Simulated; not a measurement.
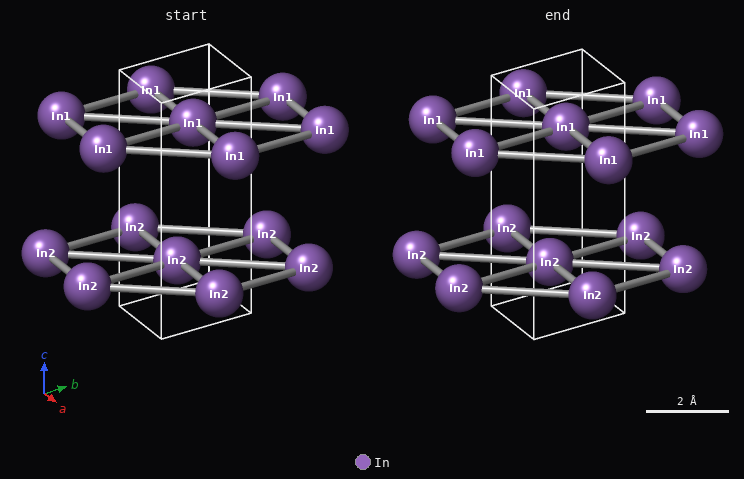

The structure of crystalline In (built on the hcp type) before (left) and after (right) a relaxation, at one scale.

Style: ball-and-stick. Shown: the cell of the calculation, slightly off an axis.

The calculation used DFT r2SCAN, scalar-relativistic, plane waves, PAW. Settings: plane-wave cutoff 500 eV; k-point mesh 14 × 14 × 8; occupations gaussian; smearing width 0.05 eV; no spin polarisation; cell relaxed at fixed volume; force threshold 0.02 eV/Å; at most 40 steps.

Summarise the run.

The atoms keep their places relative to the cell (all moves are under 0.005 Å). The drawn cell changes at constant volume: a = b 3.289 → 3.328 Å (+1.2 %), c 5.978 → 5.839 Å (−2.3 %). Some distances before and after: In1–In1 3.289 → 3.328 Å. The space group stays P6_3/mmc (No. 194). Over 2 accepted moves (3 points after the start) the energy falls by 9.9 meV per cell of the calculation. All forces vanish by symmetry, so only the cell relaxes. Pressure: −1.77 GPa at the start and −1.94 GPa at the end. The SCF was repeated once at an unchanged geometry on a basis and grid sized afresh for the cell, which shifted the energy by less than 0.05 meV per cell of the calculation at most.

The r2SCAN fixed-volume relaxation behind this (2 atoms in its input) took 30 s on 2 threads (processor not recorded). The program was a development build.
